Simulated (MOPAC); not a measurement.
# Si2H3Cl2F (SMILES F[Si]([SiH3])(Cl)Cl): MNDO

What is the adiabatic ionisation energy of Si2H3Cl2F at MNDO? 

The calculation is run with MOPAC 23.2.5.

3 further runs of the same task are left out: 1 that didn't finish, 2 set aside as unsound or not needed.

## (1) Starting point

Si2H3Cl2F has 8 atoms, charge 0, and is taken as a singlet. As SMILES, `F[Si]([SiH3])(Cl)Cl`. All atoms were displaced at random from a relaxed shape. The run starts from this shape.

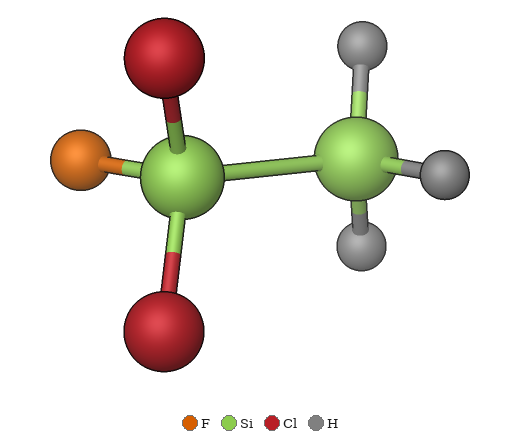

Viewed from a chosen angle; fluorine orange, silicon green, chlorine red, hydrogen grey.

## (2) A structure relaxation at MNDO

File calc.mop:

```
PRECISE GNORM=0.05 DISP EF CYCLES=300 BONDS MNDO AUX(PRECISION=6) THREADS=1
Cl2FH3Si2

F     -0.246763    -0.200224    -2.235407
Si    -0.551455     0.444767    -0.817715
Si     0.690775    -0.589766     0.885502
Cl    -2.550499     0.273842    -0.499065
Cl    -0.067136     2.420415    -0.972337
H      0.363557     0.063503     2.150962
H      2.131559    -0.460085     0.569497
H      0.315948    -2.036056     0.908180
```

The run is started by

```
$ mopac calc.mop
```

calc.out:

```text
MOPAC v23.2.5
MNDO CALCULATION RESULTS
[...]
 *  GNORM      - EXIT WHEN GRADIENT NORM DROPS BELOW 0.050
[...]
           Empirical Formula: H3 F Si2 Cl2  =     8 atoms
      MOLECULAR POINT GROUP   :   Cs
[...]
 CYCLE:     1 TIME:   0.004 TIME LEFT:  2.00D  GRAD.:   110.879 HEAT: -146.8938
[...]
 CYCLE:    31 TIME:   0.000 TIME LEFT:  2.00D  GRAD.:     0.038 HEAT: -158.7549
[...]
     SCF FIELD WAS ACHIEVED
[...]
                              SUM =       -158.75491 KCAL/MOL = FINAL HEAT OF FORMATION
          TOTAL ENERGY            =      -1410.71299 EV
          ELECTRONIC ENERGY       =      -3422.04828 EV
          CORE-CORE REPULSION     =       2011.33529 EV
          COSMO AREA              =        154.73 SQUARE ANGSTROMS
          COSMO VOLUME            =        153.81 CUBIC ANGSTROMS
          GRADIENT NORM           =          0.03812          =       0.01348 PER ATOM
          IONIZATION POTENTIAL    =         11.053032 EV
          HOMO LUMO ENERGIES (EV) =        -11.053 -1.139
          NO. OF FILLED LEVELS    =         16
          MOLECULAR WEIGHT        =        149.0991         POINT GROUP:  Cs
[...]
                             CARTESIAN COORDINATES
   1    F       -0.273020614    -0.188899339    -2.293914945
   2   Si       -0.483716774     0.375722970    -0.833506664
   3   Si        0.648712178    -0.553099134     0.874339947
   4   Cl       -2.555304599     0.244946772    -0.456274519
   5   Cl       -0.032844372     2.434024265    -0.938542822
   6    H        0.327800777     0.086731985     2.038480550
   7    H        1.983821007    -0.431197810     0.600818053
   8    H        0.303030289    -1.875768942     0.931427837
           Empirical Formula: H3 F Si2 Cl2  =     8 atoms
      MOLECULAR POINT GROUP   :   Cs
[...]
              NET ATOMIC CHARGES AND DIPOLE CONTRIBUTIONS
  ATOM NO.   TYPE          CHARGE      No. of ELECS.   s-Pop       p-Pop
    1          F          -0.458764        7.4588     1.86463     5.59414
    2         Si           1.117133        2.8829     1.16420     1.71867
    3         Si           1.299933        2.7001     1.06006     1.64001
    4         Cl          -0.478840        7.4788     1.98778     5.49106
    5         Cl          -0.478808        7.4788     1.98778     5.49103
    6          H          -0.323568        1.3236     1.32357
    7          H          -0.338643        1.3386     1.33864
    8          H          -0.338443        1.3384     1.33844
 DIPOLE           X         Y         Z       TOTAL
 POINT-CHG.     3.780    -3.566     3.590     6.316
 HYBRID        -0.693     0.517    -1.282     1.546
 SUM            3.087    -3.049     2.308     4.915
[...]
 * JOB ENDED NORMALLY *
[...]
```

Run time: 0.08 s. Hardware: 1 thread of Arm Neoverse V1, shared host.

The path in brief:

```
step  energy from the first frame kept (eV)  largest force (eV/Å)
   0                                 0.0000                2.5849
   2                                -0.3912                1.8957
   4                                -0.4848                0.5243
   6                                -0.5005                0.2121
   8                                -0.5077                0.0915
  10                                -0.5121                0.0562
  12                                -0.5129                0.0305
  14                                -0.5137                0.0311
  16                                -0.5140                0.0168
  18                                -0.5142                0.0131
  20                                -0.5143                0.0082
  22                                -0.5143                0.0046
  24                                -0.5143                0.0036
  26                                -0.5143                0.0025
  28                                -0.5143                0.0021
  30                                -0.5143                0.0008
```

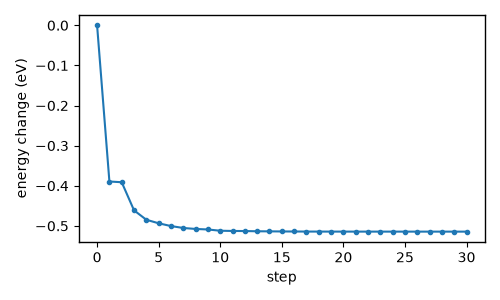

Energy along the run.

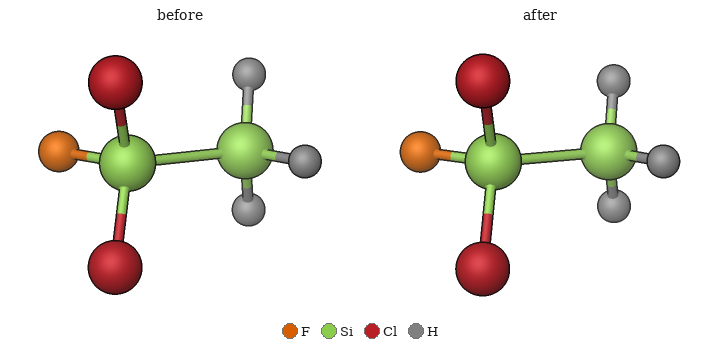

Before and after, at one scale.

After the run. Bond lengths: F1–Si2 1.580 Å, Si2–Si3 2.250 Å, Si2–Cl4 2.110 Å, Si2–Cl5 2.110 Å, Si3–H6 1.367 Å, Si3–H7 1.368 Å, Si3–H8 1.368 Å. Some angles: F1–Si2–Si3 119.1°, F1–Si2–Cl4 105.9°, F1–Si2–Cl5 105.9°, Si3–Si2–Cl4 109.4°, Si3–Si2–Cl5 109.5°, Cl4–Si2–Cl5 106.2°, Si2–Si3–H6 109.6°, Si2–Si3–H7 107.6°, Si2–Si3–H8 107.7°, H6–Si3–H7 111.0°.

## (3) The doublet cation: a structure relaxation at MNDO

File run.mop:

```
GNORM=0.05 CYCLES=300 DISP CHARGE=1 MNDO AUX(PRECISION=6) THREADS=1


F     -0.273021 1    -0.188899 1    -2.293915 1
Si    -0.483717 1     0.375723 1    -0.833507 1
Si     0.648712 1    -0.553099 1     0.874340 1
Cl    -2.555305 1     0.244947 1    -0.456275 1
Cl    -0.032844 1     2.434024 1    -0.938543 1
H      0.327801 1     0.086732 1     2.038481 1
H      1.983821 1    -0.431198 1     0.600818 1
H      0.303030 1    -1.875769 1     0.931428 1
```

The run is started by

```
$ mopac run.mop
```

run.out, cut to the lines that bear on the results:

```text
MOPAC v23.2.5
MNDO CALCULATION RESULTS
[...]
 *  GNORM      - EXIT WHEN GRADIENT NORM DROPS BELOW 0.050
[...]
           Empirical Formula: H3 F Si2 Cl2  =     8 atoms
      MOLECULAR POINT GROUP   :   Cs
[...]
 CYCLE:     1 TIME:   0.004 TIME LEFT:  2.00D  GRAD.:   143.127 HEAT:  90.74632
[...]
 CYCLE:   134 TIME:   0.000 TIME LEFT:  2.00D  GRAD.:     0.038 HEAT:  21.46357
[...]
     SCF FIELD WAS ACHIEVED
[...]
                              SUM =         21.46357 KCAL/MOL = FINAL HEAT OF FORMATION
          TOTAL ENERGY            =      -1402.89798 EV
          ELECTRONIC ENERGY       =      -3295.44880 EV
          CORE-CORE REPULSION     =       1892.55083 EV
          COSMO AREA              =        165.85 SQUARE ANGSTROMS
          COSMO VOLUME            =        163.44 CUBIC ANGSTROMS
          GRADIENT NORM           =          0.03831          =       0.01354 PER ATOM
          IONIZATION POTENTIAL    =         14.281891 EV
          ALPHA SOMO LUMO (EV)    =        -14.282 -5.709
          BETA  SOMO LUMO (EV)    =        -16.980 -6.563
          NO. OF ALPHA ELECTRONS  =         16
          NO. OF BETA  ELECTRONS  =         15
          MOLECULAR WEIGHT        =        149.0991         POINT GROUP:  C1
[...]
                             CARTESIAN COORDINATES
[...]
              NET ATOMIC CHARGES AND DIPOLE CONTRIBUTIONS
  ATOM NO.   TYPE          CHARGE      No. of ELECS.   s-Pop       p-Pop
    1          F          -0.432687        7.4327     1.85455     5.57814
    2         Si           1.554504        2.4455     1.28611     1.15939
    3         Si           1.789953        2.2100     1.07044     1.13961
    4         Cl          -0.562222        7.5622     1.98324     5.57898
    5         Cl          -0.380642        7.3806     1.98877     5.39187
    6          H          -0.326925        1.3269     1.32692
    7          H          -0.329799        1.3298     1.32980
    8          H          -0.312183        1.3122     1.31218
 DIPOLE           X         Y         Z       TOTAL
 POINT-CHG.     2.885    -5.413     4.629     7.685
 HYBRID        -1.311     0.812    -0.289     1.569
 SUM            1.574    -4.601     4.340     6.518
[...]
                    (S**2)  =    0.757632
[...]
 * JOB ENDED NORMALLY *
[...]
```

Wall time 0.26 s (1 thread of Arm Neoverse V1, shared host).

The path in brief:

| step | energy from the first frame kept (eV) | largest force (eV/Å) |
| --- | --- | --- |
| 0 | 0.0000 | 4.3418 |
| 6 | -1.3543 | 0.2383 |
| 12 | -1.6431 | 1.1849 |
| 18 | -2.0678 | 0.9477 |
| 24 | -2.1646 | 0.2927 |
| 30 | -2.2340 | 0.3290 |
| 36 | -2.2607 | 0.5351 |
| 42 | -2.5151 | 0.9433 |
| 48 | -2.8789 | 0.4654 |
| 54 | -2.9835 | 0.2166 |
| 60 | -2.9929 | 0.0614 |
| 66 | -2.9997 | 0.1872 |
| 72 | -3.0021 | 0.0359 |
| 78 | -3.0023 | 0.0147 |
| 84 | -3.0028 | 0.0060 |
| 90 | -3.0028 | 0.0023 |
| 96 | -3.0028 | 0.0062 |
| 102 | -3.0031 | 0.0104 |
| 108 | -3.0037 | 0.0721 |
| 114 | -3.0039 | 0.0346 |
| 120 | -3.0039 | 0.0746 |
| 126 | -3.0043 | 0.0030 |
| 132 | -3.0044 | 0.0041 |
| 133 | -3.0044 | 0.0010 |

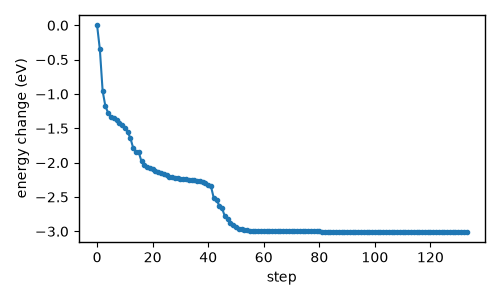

Energy along the run.

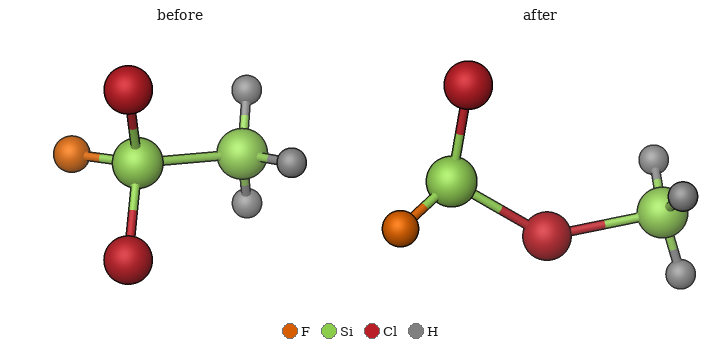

Before and after, at one scale.

After the run. Bond lengths: F1–Si2 1.542 Å, Si2–Cl4 2.223 Å, Si3–Cl4 2.340 Å, Si2–Cl5 2.064 Å, Si3–H6 1.352 Å, Si3–H7 1.353 Å, Si3–H8 1.352 Å. Angles: F1–Si2–Cl4 112.6°, F1–Si2–Cl5 117.3°, Cl4–Si2–Cl5 114.0°, Si2–Cl4–Si3 139.6°, Cl4–Si3–H6 98.6°, Cl4–Si3–H7 98.6°, Cl4–Si3–H8 98.6°, H6–Si3–H7 117.0°, H6–Si3–H8 118.3°, H7–Si3–H8 118.1°.

## (4) Outcome

At MNDO:

| quantity | value |
| --- | --- |
| run 1, MNDO: total energy at the end | -51.84275 Eh |
| run 1, MNDO: dipole moment | 4.91 D |
| run 1, MNDO: HOMO energy | -11.05 eV |
| run 1, MNDO: LUMO energy | -1.14 eV |
| run 1, MNDO: HOMO–LUMO gap | 9.91 eV |
| run 1, MNDO: heat of formation | -158.8 kcal/mol |
| doublet cation: total energy at the end | -51.55555 Eh |
| doublet cation: HOMO energy (over α and β) | -14.28 eV |
| doublet cation: LUMO energy (over α and β) | -6.56 eV |
| doublet cation: heat of formation | 21.5 kcal/mol |
| doublet cation: ⟨S²⟩ | 0.758 |
| adiabatic ionisation energy (to the doublet cation, no zero-point term) | 7.815 eV |

What this shows: The adiabatic ionisation energy (to the doublet cation, no zero-point term) is 7.82 eV (180 kcal/mol). The second species lost a bond as it relaxed, so this leads to another structure. The optimisation (run 1, MNDO) took 30 steps and changed the energy by -0.514 eV. The optimisation (doublet cation) took 133 steps and changed the energy by -3.004 eV. Bonds broke or formed on the way.
